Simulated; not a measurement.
MgCl$_{2}$O$_{8}$: geometry relaxation (part 2 of 3)

Continued. System: MgCl$_{2}$O$_{8}$ (22 atoms in the cell). Method: DFT, PBE, plane-wave PAW, default files, scalar-relativistic, no spin polarisation; cutoff 420 eV, 6×3×4 k-mesh, Fermi–Dirac smearing of 0.02 eV. The structure derives from an entry of the Crystallography Open Database. It belongs to a series of runs on one base structure; here: ions relaxed at fixed cell.

Geometry of the input (Å; fractional positions):
```
4.8571  0.0000  0.0000
0.0000  8.4172  0.0000
-3.7893  0.0000  6.9011
Mg 0.0000  0.0000  0.0000
Mg 0.0000  0.5000  0.5000
Cl 0.3101  0.3330  0.2442
Cl 0.6899  0.8330  0.2558
Cl 0.6899  0.6670  0.7558
Cl 0.3101  0.1670  0.7442
O  0.2717  0.1649  0.2119
O  0.7283  0.6649  0.2881
O  0.7283  0.8351  0.7881
O  0.2717  0.3351  0.7119
O  0.0640  0.3853  0.2817
O  0.9360  0.8853  0.2183
O  0.9360  0.6147  0.7183
O  0.0640  0.1147  0.7817
O  0.6143  0.3493  0.4192
O  0.3857  0.8493  0.0808
O  0.3857  0.6507  0.5808
O  0.6143  0.1507  0.9192
O  0.3005  0.4203  0.0882
O  0.6995  0.9203  0.4118
O  0.6995  0.5797  0.9118
O  0.3005  0.0797  0.5882
```

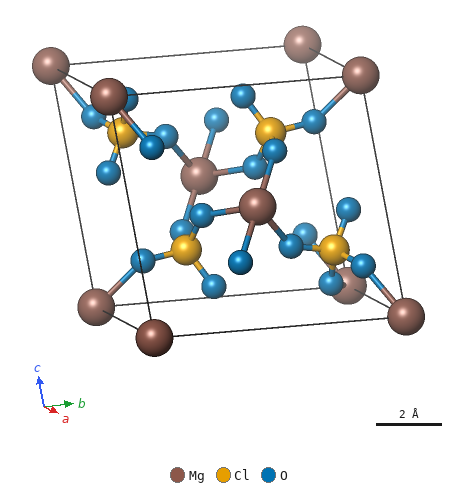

*The geometry at step 7 of the log (ball-and-stick view of the cell of the calculation, seen slightly off an axis).*

### Output, continued
```
SCF iter   1: F=—  HF=-17214.116808 eV  |F-HF|=—  |Δ(HF+E_count)|=         —  Δρ=4.23e-3  dr2=1.34e-2  ethr=1.01e-4  ⟨swp⟩=3.5  Hψ=6490  notcnv=0  defer=474
preconditioner: auto → Resta (q_TF=auto, 2.439 Å⁻¹)  ε∞=3.2  [insulator: Δε(μ)=5.560 eV  Ē_g=16.692 eV  σ=0.020 eV  W_gap=1.00  n_scr=68 (ndim 8)  ℏωp=25.0 eV  f_vac=0.164  D(μ)=0.00/eV (n_scr^D=0)  ε∞_Penn≈3.2]
SCF iter   2: F=—  HF=-17214.115178 eV  |F-HF|=—  |Δ(HF+E_count)|=   1.63e-3  Δρ=2.19e-3  dr2=3.56e-3  ethr=9.31e-6  ⟨swp⟩=2.5  Hψ=4137  notcnv=0  defer=474
SCF iter   3: F=—  HF=-17214.115167 eV  |F-HF|=—  |Δ(HF+E_count)|=   1.15e-5  Δρ=8.02e-4  dr2=1.42e-3  ethr=2.47e-6  ⟨swp⟩=2.0  Hψ=3563  notcnv=0  defer=474
SCF iter   4: F=—  HF=-17214.114861 eV  |F-HF|=—  |Δ(HF+E_count)|=   3.06e-4  Δρ=1.25e-4  dr2=2.44e-5  ethr=9.88e-7  ⟨swp⟩=2.0  Hψ=3589  notcnv=0  defer=474
SCF iter   5: F=—  HF=-17214.115002 eV  |F-HF|=—  |Δ(HF+E_count)|=   1.41e-4  Δρ=4.38e-5  dr2=4.18e-6  ethr=1.69e-8  ⟨swp⟩=2.0  Hψ=3937  notcnv=0  defer=474
SCF iter   6: F=-17214.115003 eV  HF=-17214.115003 eV  |F-HF|=1.40e-8  |Δ(HF+E_count)|=   3.52e-7  Δρ=1.69e-5  dr2=5.84e-7  ethr=6.70e-10  ⟨swp⟩=4.8  Hψ=8603  notcnv=0
SCF 6 converged in 6 iterations: F = -17214.115003 eV  dr2 = 5.84e-7
relax step   6: F+E_penalty+E_count = -17214.11500263 eV  Δ(F+E_penalty+E_count) = -2.098e-3 eV  max|allowed force component| = 2.657e-2 eV/Å  Δτ_max = 0.0241 Å  (6 SCF iters, dr2 threshold 9.65e-7 eV, accepted)
SCF iter   1: F=—  HF=-17214.115370 eV  |F-HF|=—  |Δ(HF+E_count)|=         —  Δρ=1.30e-3  dr2=1.38e-3  ethr=6.50e-6  ⟨swp⟩=3.0  Hψ=6216  notcnv=0  defer=474
preconditioner: auto → Resta (q_TF=auto, 2.439 Å⁻¹)  ε∞=3.2  [insulator: Δε(μ)=5.549 eV  Ē_g=16.693 eV  σ=0.020 eV  W_gap=1.00  n_scr=68 (ndim 8)  ℏωp=25.0 eV  f_vac=0.164  D(μ)=0.00/eV (n_scr^D=0)  ε∞_Penn≈3.2]
SCF iter   2: F=—  HF=-17214.115153 eV  |F-HF|=—  |Δ(HF+E_count)|=   2.17e-4  Δρ=6.73e-4  dr2=3.36e-4  ethr=9.55e-7  ⟨swp⟩=2.1  Hψ=4270  notcnv=0  defer=474
SCF iter   3: F=—  HF=-17214.115146 eV  |F-HF|=—  |Δ(HF+E_count)|=   7.12e-6  Δρ=2.34e-4  dr2=1.17e-4  ethr=2.34e-7  ⟨swp⟩=2.0  Hψ=3502  notcnv=0  defer=474
SCF iter   4: F=—  HF=-17214.115118 eV  |F-HF|=—  |Δ(HF+E_count)|=   2.81e-5  Δρ=4.58e-5  dr2=3.23e-6  ethr=8.10e-8  ⟨swp⟩=2.0  Hψ=3836  notcnv=0  defer=474
SCF iter   5: F=—  HF=-17214.115251 eV  |F-HF|=—  |Δ(HF+E_count)|=   1.33e-4  Δρ=1.86e-5  dr2=8.26e-7  ethr=2.24e-9  ⟨swp⟩=2.0  Hψ=3950  notcnv=0  defer=474
SCF iter   6: F=-17214.115251 eV  HF=-17214.115251 eV  |F-HF|=3.36e-8  |Δ(HF+E_count)|=   7.88e-8  Δρ=5.35e-6  dr2=5.18e-8  ethr=6.94e-11  ⟨swp⟩=3.2  Hψ=10116  notcnv=0
SCF 7 converged in 6 iterations: F = -17214.115251 eV  dr2 = 5.18e-8
relax step   7: F+E_penalty+E_count = -17214.11525103 eV  Δ(F+E_penalty+E_count) = -2.484e-4 eV  max|allowed force component| = 4.884e-3 eV/Å  Δτ_max = 0.0057 Å  (6 SCF iters, accepted)
```

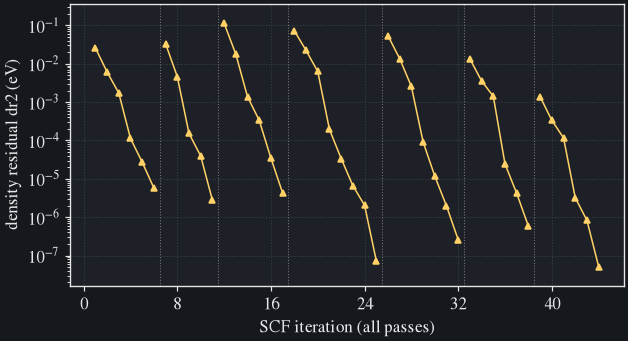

*Convergence of the self-consistent field: density residual dr2 against the SCF iteration. The dotted lines part the SCF passes of the relaxation: geometry steps, rejected trials and re-solves on a re-selected basis.*

The 7 passes take 5 to 8 iterations each, 44 in all.

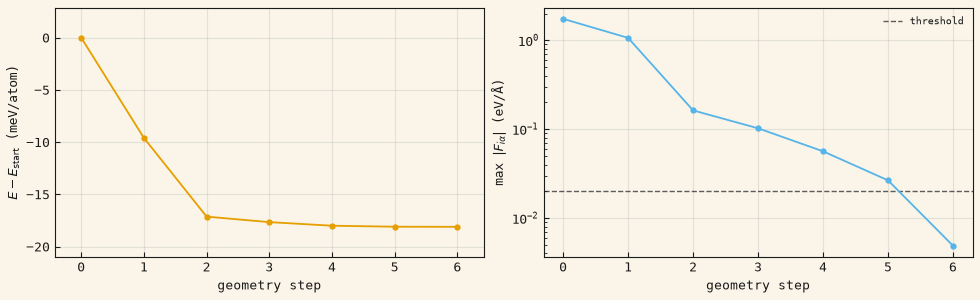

*Progress of the relaxation, step by step (the first geometry is step 0 here and step 1 in the log).*

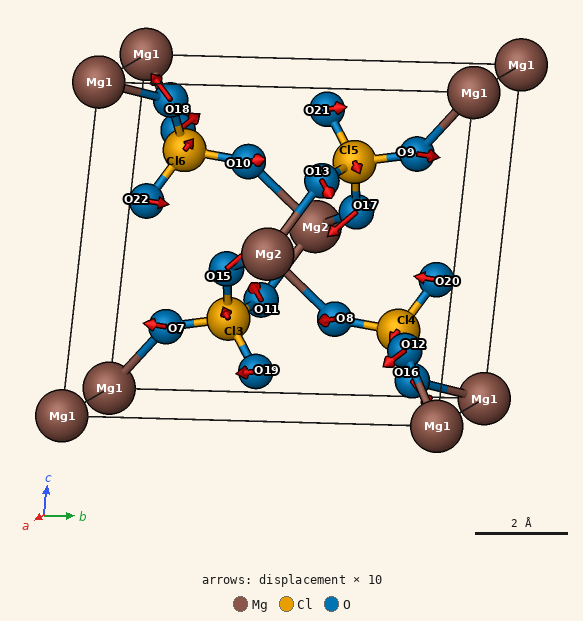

*The starting structure with the displacements as red arrows, magnified 10 times (ball-and-stick view of the cell of the calculation, seen slightly off an axis).*

The largest moves, 0.092 Å, are those of O15, O16, O17 and O18. By element the largest moves are O 0.092 Å, Cl 0.036 Å. Mg stays in place. The cell doesn't change. Among the contacts that change: Mg1–O12 2.121 → 2.082 Å, Cl3–O11 1.432 → 1.468 Å, Cl3–O7 1.434 → 1.464 Å, Mg1–O7 2.081 → 2.066 Å. Among the angles that change: O9–Cl5–O21 114.3° → 111.3°, O13–Cl5–O17 110.0° → 107.9°, O9–Cl5–O17 104.2° → 106.3°. The space group stays P2_1/c (No. 14). The energy falls by 18.1 meV per atom in 6 geometry steps. Largest force component: 1.7 eV/Å at the start, 0.0049 eV/Å at the end. (Atoms are counted from 1 in the order of the input.)

```
NSCF: frozen V_eff on 28 k-points
the band table was solved once a step of the walk had ended and its energy, with any forces and stress, was formed, with the checks that follow a solve (13579 applications of the Hamiltonian). They found nothing against the state; the energy, forces and stress were not computed again (output.eigenvalues in the input reference)
SCF converged after 6 iterations
Free energy (F): -17214.115251 eV
Harris-Foulkes:  -17214.115251 eV  (|F-HF|=3.36e-8)
Internal energy: -17214.115251 eV  (E = F + TS)
E sigma→0 (E₀):  -17214.115251 eV
Fermi energy:    5.040964 eV
--- Per-component energies (eV) ---
  E_band       = -1511.172312
  E_kinetic    = 3657.892761
  E_local      = -12493.841804  (includes V_loc(G=0)·N_el)
  E_nonlocal   = 1079.891917
  E_hartree    = 4471.542467
  E_xc         = -1662.792370
  E_vxc        = -2065.532296  (∫ρ·V_xc dr)
  E_paw        = -5762.175979  (= ΣΔE_a)
  E_vpaw       = -632.699758  (= ΣTr[D̂ρ^β])
  E_aug_tail   = 0.039311  (compensation charges beyond the density's cutoff)
  E_ewald      = -6504.671553
  E_smearing   = -0.000000  (= −TS)
  E_closure    = -0.000000  (closes the sum)
  Σ components = -17214.115251   (vs F -17214.115251, Δ=0.00e0)
--- Forces (eV/Å), atoms counted from 1 ---
  atom   1  Mg    -0.00000000     0.00000000    -0.00000000
  atom   2  Mg     0.00000000     0.00000000     0.00000000
  atom   3  Cl    -0.00455577    -0.00119109    -0.00488370
  atom   4  Cl     0.00455577    -0.00119109     0.00488370
  atom   5  Cl     0.00455577     0.00119109     0.00488370
  atom   6  Cl    -0.00455577     0.00119109    -0.00488370
  atom   7  O      0.00201315     0.00125639     0.00055461
  atom   8  O     -0.00201315     0.00125639    -0.00055461
  atom   9  O     -0.00201315    -0.00125639    -0.00055461
  atom  10  O      0.00201315    -0.00125639     0.00055461
  atom  11  O      0.00193473     0.00173247     0.00062472
  atom  12  O     -0.00193473     0.00173247    -0.00062472
  atom  13  O     -0.00193473    -0.00173247    -0.00062472
  atom  14  O      0.00193473    -0.00173247     0.00062472
  atom  15  O      0.00164227     0.00169897     0.00067452
  atom  16  O     -0.00164227     0.00169897    -0.00067452
  atom  17  O     -0.00164227    -0.00169897    -0.00067452
  atom  18  O      0.00164227    -0.00169897     0.00067452
  atom  19  O      0.00034840    -0.00034474     0.00136189
  atom  20  O     -0.00034840    -0.00034474    -0.00136189
  atom  21  O     -0.00034840     0.00034474    -0.00136189
  atom  22  O      0.00034840     0.00034474     0.00136189
  max |Σ_I F_I| component: 3.25e-19 eV/Å
--- Stress (GPa, compression-positive) ---
        2.478566       0.000000      -0.160812
        0.000000       3.040097       0.000000
       -0.160820       0.000000       2.185985
  P = ⅓ Tr σ = 2.5682 GPa (25.682 kbar)
--- PAW observables at the nuclei: V_zz in 10²¹ V/m², potentials from the cell's mean, atoms counted from 1 ---
  atom   1  Mg V_zz =    -0.212229   η = 0.3830   by run symmetry: allowed   C_q = -1.0233 MHz
            electrostatic potential = -1098.287265 V   contact ρ = 7795.085151 e/Å³
  atom   2  Mg V_zz =    -0.212229   η = 0.3830   by run symmetry: allowed   C_q = -1.0233 MHz
            electrostatic potential = -1098.287265 V   contact ρ = 7795.085151 e/Å³
  atom   3  Cl V_zz =    -2.077267   η = 0.6312   by run symmetry: allowed   C_q = +4.0745 MHz
            electrostatic potential = -1762.289310 V   contact ρ = 24087.943297 e/Å³
  atom   4  Cl V_zz =    -2.077267   η = 0.6312   by run symmetry: allowed   C_q = +4.0745 MHz
            electrostatic potential = -1762.289310 V   contact ρ = 24087.943297 e/Å³
  atom   5  Cl V_zz =    -2.077267   η = 0.6312   by run symmetry: allowed   C_q = +4.0745 MHz
            electrostatic potential = -1762.289310 V   contact ρ = 24087.943297 e/Å³
  atom   6  Cl V_zz =    -2.077267   η = 0.6312   by run symmetry: allowed   C_q = +4.0745 MHz
            electrostatic potential = -1762.289310 V   contact ρ = 24087.943297 e/Å³
  atom   7  O  V_zz =   +19.892807   η = 0.0811   by run symmetry: allowed   C_q = -12.3041 MHz
            electrostatic potential = -617.635654 V   contact ρ = 2159.090696 e/Å³
  atom   8  O  V_zz =   +19.892807   η = 0.0811   by run symmetry: allowed   C_q = -12.3041 MHz
            electrostatic potential = -617.635654 V   contact ρ = 2159.090696 e/Å³
  atom   9  O  V_zz =   +19.892807   η = 0.0811   by run symmetry: allowed   C_q = -12.3041 MHz
            electrostatic potential = -617.635654 V   contact ρ = 2159.090696 e/Å³
  atom  10  O  V_zz =   +19.892807   η = 0.0811   by run symmetry: allowed   C_q = -12.3041 MHz
            electrostatic potential = -617.635654 V   contact ρ = 2159.090696 e/Å³
  atom  11  O  V_zz =   +19.920165   η = 0.0886   by run symmetry: allowed   C_q = -12.3211 MHz
            electrostatic potential = -617.627992 V   contact ρ = 2159.187919 e/Å³
  atom  12  O  V_zz =   +19.920165   η = 0.0886   by run symmetry: allowed   C_q = -12.3211 MHz
            electrostatic potential = -617.627992 V   contact ρ = 2159.187919 e/Å³
  atom  13  O  V_zz =   +19.920165   η = 0.0886   by run symmetry: allowed   C_q = -12.3211 MHz
            electrostatic potential = -617.627992 V   contact ρ = 2159.187919 e/Å³
  atom  14  O  V_zz =   +19.920165   η = 0.0886   by run symmetry: allowed   C_q = -12.3211 MHz
            electrostatic potential = -617.627992 V   contact ρ = 2159.187919 e/Å³
  atom  15  O  V_zz =   +20.135151   η = 0.0488   by run symmetry: allowed   C_q = -12.4540 MHz
            electrostatic potential = -617.586292 V   contact ρ = 2159.218858 e/Å³
  atom  16  O  V_zz =   +20.135151   η = 0.0488   by run symmetry: allowed   C_q = -12.4540 MHz
            electrostatic potential = -617.586292 V   contact ρ = 2159.218858 e/Å³
  atom  17  O  V_zz =   +20.135151   η = 0.0488   by run symmetry: allowed   C_q = -12.4540 MHz
            electrostatic potential = -617.586292 V   contact ρ = 2159.218858 e/Å³
  atom  18  O  V_zz =   +20.135151   η = 0.0488   by run symmetry: allowed   C_q = -12.4540 MHz
            electrostatic potential = -617.586292 V   contact ρ = 2159.218858 e/Å³
  atom  19  O  V_zz =   +18.355812   η = 0.0314   by run symmetry: allowed   C_q = -11.3535 MHz
            electrostatic potential = -617.898327 V   contact ρ = 2162.048829 e/Å³
  atom  20  O  V_zz =   +18.355812   η = 0.0314   by run symmetry: allowed   C_q = -11.3535 MHz
            electrostatic potential = -617.898327 V   contact ρ = 2162.048829 e/Å³
  atom  21  O  V_zz =   +18.355812   η = 0.0314   by run symmetry: allowed   C_q = -11.3535 MHz
            electrostatic potential = -617.898327 V   contact ρ = 2162.048829 e/Å³
  atom  22  O  V_zz =   +18.355812   η = 0.0314   by run symmetry: allowed   C_q = -11.3535 MHz
            electrostatic potential = -617.898327 V   contact ρ = 2162.048829 e/Å³
--- Band table (eV; the first three rows and the last of 28) ---
  k-point 0: bands = ["-70.8906", "-70.8906", "-37.6576", "-37.6575", "-37.6494", "-37.6494", "-37.6411", "-37.6411", "-23.8465", "-23.7931", "-23.7715", "-23.7672", "-17.7771", "-17.7009", "-17.6963", "-17.6760", "-17.6032", "-17.4444", "-17.4374", "-17.3885", "-17.3683", "-17.3546", "-17.3312", "-17.3236", "-8.6056", "-7.8810", "-7.7678", "-7.6568", "-5.6254", "-5.4642", "-5.3020", "-5.2264", "-5.2047", "-5.1637", "-5.1485", "-4.9664", "-4.7609", "-4.5045", "-4.4042", "-4.3821", "-1.5617", "-1.2842", "-1.2048", "-1.1854", "-1.1622", "-1.1048", "-0.7202", "-0.6963", "-0.6497", "-0.5860", "-0.5846", "-0.5834", "-0.3911", "-0.3034", "-0.2109", "-0.0976", "0.1088", "0.1671", "0.2112", "0.2571", "1.4060", "1.4918", "1.5681", "1.5813", "1.6128", "1.6878", "1.8570", "1.8781", "1.9213", "2.0954", "2.1208", "2.2231", "7.8008", "8.9801", "9.1001", "9.1537", "9.3970", "9.4309", "9.6129", "9.7408", "9.7839", "9.9643", "10.0067", "10.0218", "10.2592", "10.4422", "10.4546", "10.5340", "11.7266", "12.5383", "12.5599", "12.9564", "13.6737", "14.5070"]
  k-point 1: bands = ["-70.8906", "-70.8906", "-37.6576", "-37.6575", "-37.6494", "-37.6494", "-37.6411", "-37.6411", "-23.8357", "-23.7893", "-23.7828", "-23.7709", "-17.7650", "-17.7168", "-17.7061", "-17.6803", "-17.5670", "-17.4597", "-17.4311", "-17.3971", "-17.3621", "-17.3511", "-17.3365", "-17.3289", "-8.5129", "-8.0078", "-7.7510", "-7.6680", "-5.6028", "-5.4973", "-5.2952", "-5.2327", "-5.2002", "-5.1775", "-5.1182", "-4.9862", "-4.6965", "-4.4790", "-4.4595", "-4.3836", "-1.5078", "-1.3922", "-1.2328", "-1.1315", "-1.0798", "-0.9149", "-0.8514", "-0.7612", "-0.6916", "-0.6467", "-0.5268", "-0.4155", "-0.3197", "-0.2805", "-0.1827", "-0.1230", "-0.0329", "0.0849", "0.1592", "0.2247", "1.4088", "1.5251", "1.5528", "1.5750", "1.6640", "1.7080", "1.7565", "1.8499", "1.9650", "2.1093", "2.1127", "2.1983", "8.0070", "8.8190", "9.1642", "9.1940", "9.4109", "9.5025", "9.5788", "9.7108", "9.8078", "9.8849", "10.0267", "10.1072", "10.3207", "10.4430", "10.4805", "10.5368", "11.6697", "12.1487", "12.6968", "13.2369", "13.5879", "14.3516"]
```

The run behind this (22 atoms in its input) took 3.8 min (wall time) on 2 threads of Intel Xeon at 2.5 GHz (Skylake/Cascade Lake), with a peak memory of 1 GiB. Launch command: `dft run input.yaml --threads 2 --pin off --max-ram 5120MiB --backend cpu --events-out ev --progress --plain --runs-dir out`. The host was shared, and the program was a development build.
